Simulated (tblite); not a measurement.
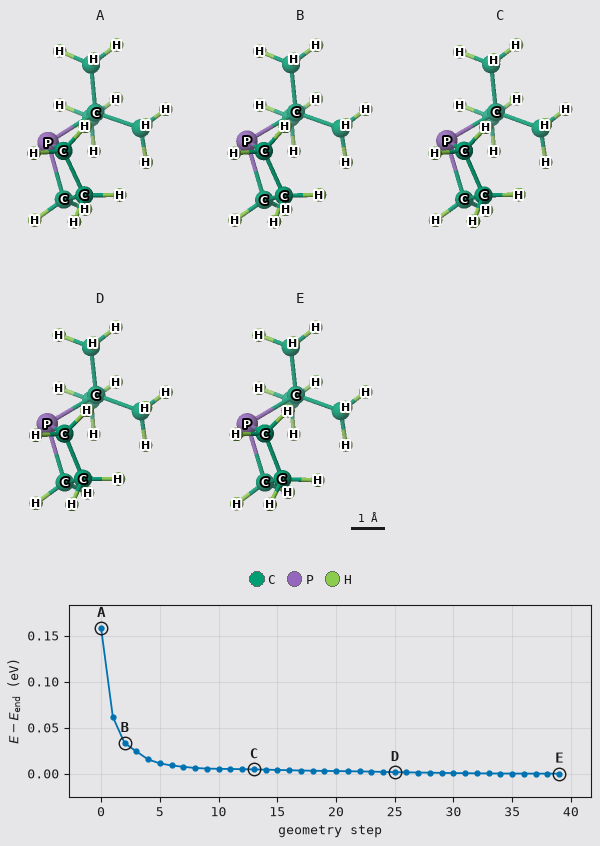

Frames of a relaxation of C₇H₁₅P, marked on the history of the run. A ball-and-stick model, seen from a free direction.

The calculation used GFN2-xTB geometry optimisation, gas phase in tblite. 

> Describe the path.

The energy falls by 0.158 eV in 39 geometry steps. The largest move after the best rigid fit is that of an H atom, 0.13 Å. Largest moves by element: H 0.13 Å, P 0.07 Å, C 0.06 Å. Near-neighbour distances that change, for instance: C–P 1.816 → 1.880 Å, C–C 1.553 → 1.536 Å, C–H 1.105 → 1.089 Å, C–P 1.888 → 1.898 Å. Among the angles between lasting bonds that change: C–P–C 78.5° → 75.7°, H–C–H 106.0° → 108.5°, C–C–P 107.6° → 105.4°. From step 0 to 2: the P atom moves most (0.06 Å), energy −0.125 eV. From step 2 to 13: an H atom moves most (0.04 Å), energy −0.029 eV. From step 13 to 25: an H atom moves most (0.06 Å), energy −0.003 eV. From step 25 to 39: H atoms move most (0.05 Å), energy −0.002 eV.

```json
{"step": "0", "E − E(0), eV": "0.0000"}
{"step": "1", "E − E(0), eV": "-0.0966"}
{"step": "2", "E − E(0), eV": "-0.1251"}
{"step": "3", "E − E(0), eV": "-0.1341"}
{"step": "4", "E − E(0), eV": "-0.1428"}
{"step": "5", "E − E(0), eV": "-0.1471"}
{"step": "6", "E − E(0), eV": "-0.1494"}
{"step": "7", "E − E(0), eV": "-0.1508"}
{"step": "8", "E − E(0), eV": "-0.1521"}
{"step": "9", "E − E(0), eV": "-0.1527"}
{"step": "10", "E − E(0), eV": "-0.1530"}
{"step": "12", "E − E(0), eV": "-0.1534"}
{"step": "13", "E − E(0), eV": "-0.1536"}
{"step": "15", "E − E(0), eV": "-0.1542"}
{"step": "16", "E − E(0), eV": "-0.1545"}
{"step": "18", "E − E(0), eV": "-0.1551"}
{"step": "19", "E − E(0), eV": "-0.1553"}
{"step": "21", "E − E(0), eV": "-0.1556"}
{"step": "22", "E − E(0), eV": "-0.1558"}
{"step": "24", "E − E(0), eV": "-0.1563"}
{"step": "25", "E − E(0), eV": "-0.1566"}
{"step": "27", "E − E(0), eV": "-0.1570"}
{"step": "28", "E − E(0), eV": "-0.1572"}
{"step": "30", "E − E(0), eV": "-0.1576"}
{"step": "31", "E − E(0), eV": "-0.1578"}
{"step": "33", "E − E(0), eV": "-0.1580"}
{"step": "34", "E − E(0), eV": "-0.1581"}
{"step": "36", "E − E(0), eV": "-0.1582"}
{"step": "37", "E − E(0), eV": "-0.1582"}
{"step": "39", "E − E(0), eV": "-0.1583"}
```
